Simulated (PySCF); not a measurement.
## C$_{3}$H$_{17}$FO$_{5}$Si$_{7}$: NMR shielding calculation

C$_{3}$H$_{17}$FO$_{5}$Si$_{7}$, SMILES C=C[Si@@H]1O[Si@H]([SiH3])O[SiH2]O[Si@](C)(F)O[Si@@H]([SiH3])O1, computed with GIAO PBE0/6-31G* NMR shielding, non-relativistic, gas phase (PySCF 2.14.0).

The geometry comes from this level: GFN2-xTB. Figures and captions count atoms from 1; the log counts them from 0 in places.

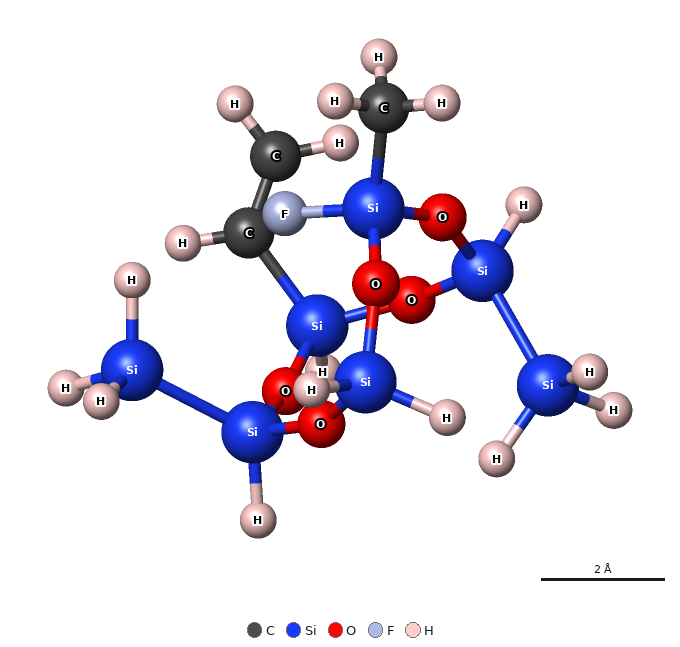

Fig. 1: The structure as given in the input (ball-and-stick view, seen at a tilt). Bond lengths as drawn: C–C 1.32 Å, C–H 1.08 Å, C–Si 1.88 Å, F–Si 1.61 Å, H–Si 1.46 to 1.48 Å, O–Si 1.60 to 1.64 Å and Si–Si 2.29 Å.

## Input
```
{"job": {"xc": "PBE0", "basis": "6-31G*", "kind": "nmr", "pop": true}, "charge": 0, "multiplicity": 1}
C      2.264478    -2.376873     1.313376
C      2.651542    -1.447348     0.453691
Si     1.873404    -1.186157    -1.235816
O      1.661077     0.392381    -1.519722
Si     1.273759     1.957063    -1.349018
Si     2.352137     2.811455     0.483687
O     -0.345342     2.130297    -1.210999
Si    -1.738940     2.269538    -0.424322
O     -1.865162     1.196225     0.789421
Si    -1.266340    -0.147808     1.438856
C     -2.067379    -0.491949     3.101814
F      0.312624     0.125728     1.639385
O     -1.432823    -1.401044     0.457182
Si    -1.116503    -2.094940    -0.994731
Si    -2.317943    -1.084980    -2.664144
O      0.458409    -1.968339    -1.349797
H      1.457370    -3.051776     1.077436
H      2.718461    -2.500493     2.285218
H      3.462407    -0.786459     0.737282
H      2.624699    -1.681117    -2.383728
H      1.482581     2.475817    -2.705521
H      2.168476     2.118019     1.765245
H      3.812376     2.848810     0.272913
H      1.975625     4.214737     0.737464
H     -1.768383     3.561171     0.251497
H     -2.789424     1.967337    -1.384983
H     -1.632967    -1.372202     3.563069
H     -1.924640     0.344703     3.777105
H     -3.133895    -0.660928     3.003450
H     -1.257887    -3.507958    -0.626866
H     -1.693959     0.091013    -3.290684
H     -3.666586    -0.660299    -2.245442
H     -2.553391    -2.031762    -3.770899
```

The first line tells a small driver script what to run in PySCF; the rest is the geometry in Å.

Launch command:
```bash
OMP_NUM_THREADS=1 python <driver script> task.json out
```

## Log
```
coarse grid: 31688 points
cycle   1  E = -2625.5309012579  dE =  2.294e+00  |g| = 1.575e+00  |ddm| = 5.518e+00
cycle   2  E = -2624.9579625600  dE =  5.729e-01  |g| = 2.326e+00  |ddm| = 3.082e+00
cycle   3  E = -2625.9860408152  dE = -1.028e+00  |g| = 1.780e-01  |ddm| = 2.086e+00
cycle   4  E = -2625.9923778746  dE = -6.337e-03  |g| = 7.723e-02  |ddm| = 2.449e-01
cycle   5  E = -2625.9935613719  dE = -1.183e-03  |g| = 1.914e-02  |ddm| = 6.773e-02
cycle   6  E = -2625.9936373854  dE = -7.601e-05  |g| = 3.333e-03  |ddm| = 1.854e-02
cycle   7  E = -2625.9936397786  dE = -2.393e-06  |g| = 1.080e-03  |ddm| = 4.046e-03
final grid: 276080 points
cycle   8  E = -2625.8186302577  dE = -2.321e-05  |g| = 1.279e-02  |ddm| = 3.313e-02
cycle   9  E = -2625.8185984778  dE =  3.178e-05  |g| = 1.809e-02  |ddm| = 2.391e-02
cycle  10  E = -2625.8186644346  dE = -6.596e-05  |g| = 1.212e-03  |ddm| = 1.421e-02
cycle  11  E = -2625.8186647811  dE = -3.465e-07  |g| = 1.438e-04  |ddm| = 1.208e-03
cycle  12  E = -2625.8186647844  dE = -3.223e-09  |g| = 9.210e-05  |ddm| = 2.167e-04
cycle  13  E = -2625.8186647860  dE = -1.627e-09  |g| = 2.303e-05  |ddm| = 9.035e-05
cycle  14  E = -2625.8186647861  dE = -1.155e-10  |g| = 7.066e-06  |ddm| = 2.515e-05
```

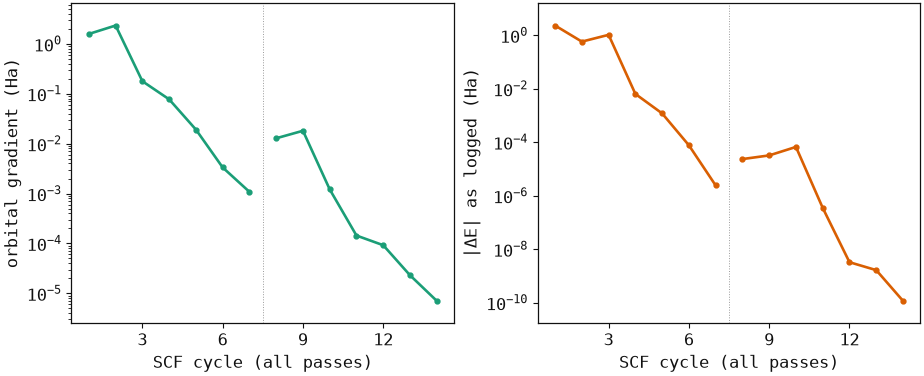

Fig. 2: Convergence of the self-consistent field: orbital gradient and size of the energy change against the SCF cycle. The dotted line marks the change from a coarse to the final integration grid. The first 7 cycles use a coarse grid, the final grid takes over at cycle 8, and the field converges after 14 cycles in all.

```
converged SCF energy = -2625.8186647861

GIAO shielding tensors (ppm)
atom      isotropic    diamagn.    paramagn.     s11        s22        s33       span
  0 C       65.112     261.700    -196.588    -49.503     62.515    182.324    231.827
  1 C       67.737     262.221    -194.484    -35.828     60.547    178.492    214.320
  2 Si     446.501     887.254    -440.752    424.639    452.147    462.717     38.078
  3 O      230.813     404.085    -173.272    160.942    223.488    308.008    147.066
  4 Si     421.247     885.818    -464.571    390.466    419.065    454.210     63.744
  5 Si     505.493     885.357    -379.864    496.348    501.579    518.551     22.203
  6 O      230.937     403.517    -172.580    177.012    212.696    303.101    126.089
  7 Si     441.336     887.112    -445.776    429.220    442.949    451.839     22.620
  8 O      240.494     403.693    -163.199    182.741    263.686    275.057     92.316
  9 Si     462.090     890.128    -428.038    438.156    445.570    502.542     64.386
 10 C      198.963     254.112     -55.149    194.201    195.403    207.285     13.084
 11 F      304.428     484.237    -179.809    262.931    286.443    363.910    100.980
 12 O      227.588     406.108    -178.520    167.605    251.961    263.199     95.594
 13 Si     417.304     886.293    -468.989    390.887    411.989    449.035     58.148
 14 Si     501.365     884.808    -383.444    492.052    499.807    512.235     20.182
 15 O      236.455     403.614    -167.159    192.370    240.589    276.406     84.037
 16 H       26.130      36.383     -10.253     21.804     25.970     30.616      8.812
 17 H       25.935      31.618      -5.683     22.578     26.078     29.148      6.570
 18 H       26.108      33.055      -6.946     23.394     26.093     28.838      5.444
 19 H       27.001      29.931      -2.930     23.075     24.297     33.630     10.555
 20 H       26.310      29.865      -3.554     23.010     23.180     32.742      9.732
 21 H       28.487      35.522      -7.035     24.467     29.004     31.990      7.523
 22 H       28.917      30.456      -1.539     25.485     26.724     34.542      9.057
 23 H       28.918      30.849      -1.931     25.257     26.842     34.656      9.399
 24 H       26.911      31.794      -4.883     23.024     24.339     33.370     10.346
 25 H       26.823      33.624      -6.801     23.206     25.207     32.056      8.850
 26 H       32.430      32.402       0.028     27.424     30.615     39.251     11.828
 27 H       32.387      31.724       0.663     27.424     30.212     39.525     12.101
 28 H       32.275      30.581       1.694     27.352     30.175     39.299     11.948
 29 H       26.258      30.997      -4.740     22.743     23.237     32.793     10.050
 30 H       28.380      34.440      -6.060     24.692     28.622     31.826      7.134
 31 H       28.796      32.185      -3.389     25.239     27.555     33.595      8.357
 32 H       28.765      29.512      -0.747     25.446     26.014     34.834      9.387
```

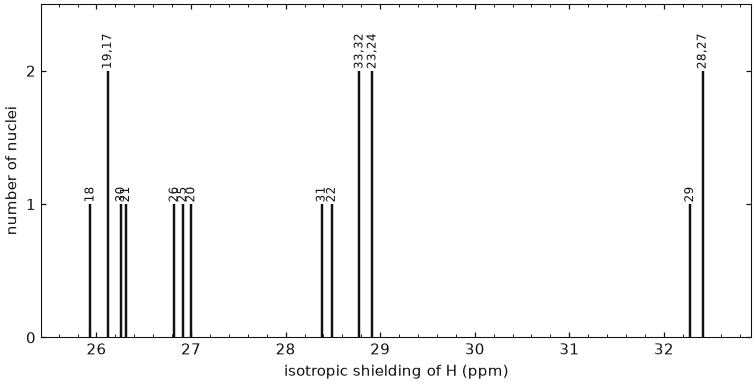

Fig. 3: Isotropic shieldings of the hydrogen nuclei in this fixed geometry, labelled by atom number; shielding grows to the right, so chemical shift grows to the left. The least shielded is H18 (25.9 ppm), the most shielded H27 (32.4 ppm).

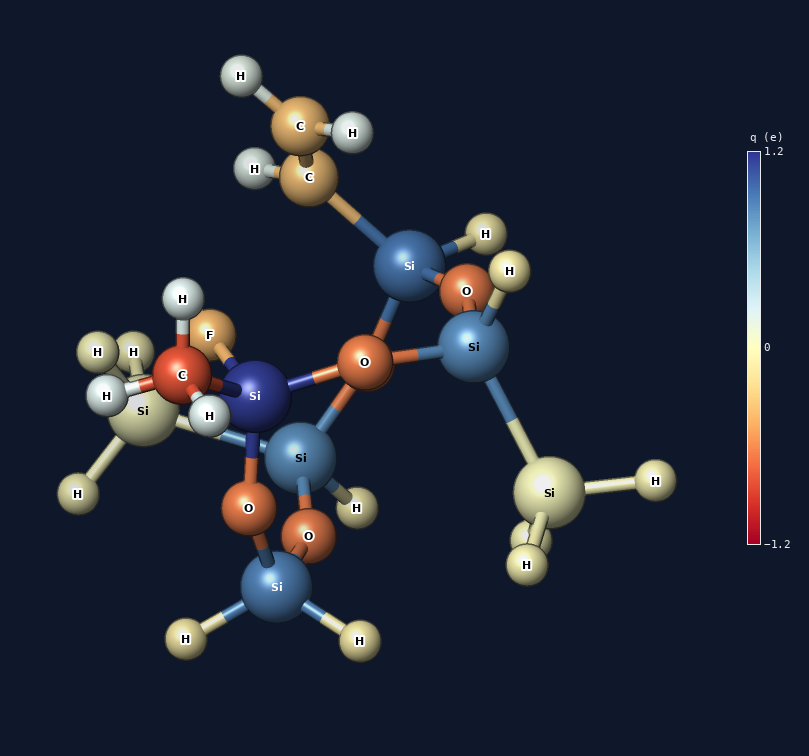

Fig. 4: Mulliken charges, as the colour of each atom (ball-and-stick view, seen at a tilt). By element: C −0.80 to −0.35, Si 0.00 to +1.16, O −0.64 to −0.62, F −0.39 and H −0.10 to +0.21 e.

## Summary

| quantity | value |
| --- | --- |
| outcome | converged |
| total energy | −2625.818665 hartree |
| HOMO | −7.74 eV |
| LUMO | −0.28 eV |
| dipole moment | 1.57 D |
| isotropic shielding, C | 65.1 to 199.0 ppm |
| isotropic shielding, Si | 417.3 to 505.5 ppm |
| isotropic shielding, O | 227.6 to 240.5 ppm |
| isotropic shielding, F | 304.4 ppm |
| isotropic shielding, H | 25.9 to 32.4 ppm |
| hardware | 1 CPU thread, shared host |
| wall time | 3.3 min |
| peak memory | 1.9 GiB |

Hardware used: one thread of Arm Neoverse V1. The machine was shared with other jobs.
